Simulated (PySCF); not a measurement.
## Single-point calculation, with input and output: TiSF$_{2}$

- system: TiSF$_{2}$
- method: RKS-based PBE0, Ti def2-SVP, S def2-SVP, F def2-SVP; non-relativistic Hamiltonian; density fitting (PySCF 2.14.0)

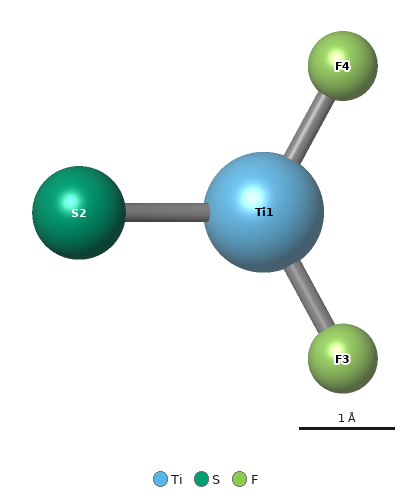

The input geometry (ball-and-stick view, seen at a tilt; atoms are numbered from 1 in the order of the input). Sticks mark near contacts. Bond lengths as drawn: F–Ti 1.75 Å and S–Ti 2.05 Å.

**Input file**
```python
from pyscf import gto, scf, dft
mol = gto.M(atom='''
Ti     0.144735     0.250252    -0.148424
S     -0.868479    -1.502103     0.174144
F      1.883300     0.180388     0.064667
F     -0.783450     1.722119     0.063651''',
    basis={'Ti': 'def2-SVP', 'S': 'def2-SVP', 'F': 'def2-SVP'},
    charge=0, spin=0)
mf = dft.RKS(mol, xc='PBE0')
mf.grids.atom_grid = (50, 194)
aux = {'Ti': 'def2-universal-JKFIT', 'S': 'def2-universal-JKFIT', 'F': 'def2-universal-JKFIT'}
mf = mf.density_fit(auxbasis=aux)
mf.conv_tol = 1e-08
mf.diis_space = 10
mf.max_cycle = 60
mf.init_guess = 'minao'
mf.verbose = 4
mf.kernel()
```

The script is an equivalent of the set-up of the self-consistent field. The run itself was carried out by a driver, which started from the orbitals of the step before it where there was one and computed the further properties.

Launched with:
```bash
OMP_NUM_THREADS=2 python axn.py task.json out
```

**Output**
```
init E= -1446.45146797866
  HOMO = -0.344612606840532  LUMO = -0.165454371292209  gap/eV = 4.87514
cycle= 1 E= -1446.23426927227  delta_E= 0.217  |g|= 1.17  |ddm|= 2.71
  HOMO = -0.293657175750995  LUMO = -0.289632243711736  gap/eV = 0.10952
cycle= 2 E= -1433.49069676086  delta_E= 12.7  |g|= 7.56  |ddm|= 4.67
  HOMO = -0.238282204659824  LUMO = -0.157522434523187  gap/eV = 2.19759
cycle= 3 E= -1446.41741094619  delta_E= -12.9  |g|= 0.959  |ddm|= 3.96
  HOMO = -0.272492531319279  LUMO = -0.167531015146573  gap/eV = 2.85615
cycle= 4 E= -1446.50037485498  delta_E= -0.083  |g|= 0.569  |ddm|= 0.433
  HOMO = -0.276773028798746  LUMO = -0.156790366172842  gap/eV = 3.26489
cycle= 5 E= -1446.55196834686  delta_E= -0.0516  |g|= 0.35  |ddm|= 0.172
  HOMO = -0.27475292889472  LUMO = -0.134014457168252  gap/eV = 3.82969
cycle= 6 E= -1446.58180532193  delta_E= -0.0298  |g|= 0.0554  |ddm|= 0.199
  HOMO = -0.280565413604708  LUMO = -0.134689777521624  gap/eV = 3.96948
cycle= 7 E= -1446.58273181509  delta_E= -0.000926  |g|= 0.00407  |ddm|= 0.058
  HOMO = -0.280206611695112  LUMO = -0.134561069193933  gap/eV = 3.96322
cycle= 8 E= -1446.58273505269  delta_E= -3.24e-06  |g|= 0.00171  |ddm|= 0.00374
  HOMO = -0.280147670022606  LUMO = -0.134633779957119  gap/eV = 3.95963
cycle= 9 E= -1446.58273590676  delta_E= -8.54e-07  |g|= 0.000583  |ddm|= 0.00146
  HOMO = -0.280120560068928  LUMO = -0.134657220071038  gap/eV = 3.95826
cycle= 10 E= -1446.58273600285  delta_E= -9.61e-08  |g|= 0.000179  |ddm|= 0.000694
  HOMO = -0.280117534334872  LUMO = -0.134652679535824  gap/eV = 3.95830
cycle= 11 E= -1446.58273602112  delta_E= -1.83e-08  |g|= 6.61e-05  |ddm|= 0.000402
  HOMO = -0.280121273033851  LUMO = -0.134659447518742  gap/eV = 3.95822
cycle= 12 E= -1446.5827360243  delta_E= -3.18e-09  |g|= 1.02e-05  |ddm|= 0.000211
  HOMO = -0.280119908829997  LUMO = -0.13465745640533  gap/eV = 3.95823
```

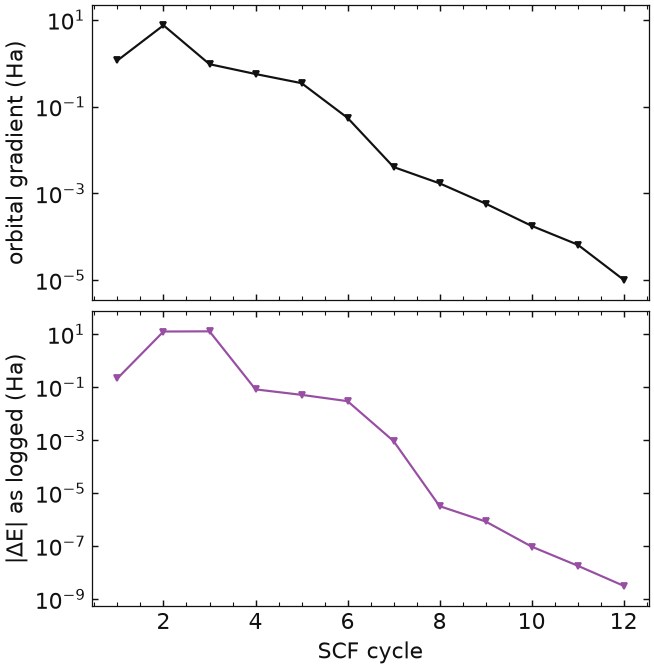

Convergence of the self-consistent field: orbital gradient and size of the energy change against the SCF cycle. The residual comes down, with one marked jump up, by a factor of about 6, at step 2.

```
Extra cycle  E= -1446.58273602429  delta_E= 1.36e-11  |g|= 2.34e-05  |ddm|= 3.36e-05
converged SCF energy = -1446.58273602429
```

**Summary**

| quantity | value |
| --- | --- |
| outcome | converged |
| SCF energy | −1446.582736 hartree |
| hardware | 2 threads of Arm Neoverse N1, 98 GiB of memory available, shared host |
| wall time | 4.2 s (CPU time 6.7 s) |
| peak memory | 0.32 GiB |
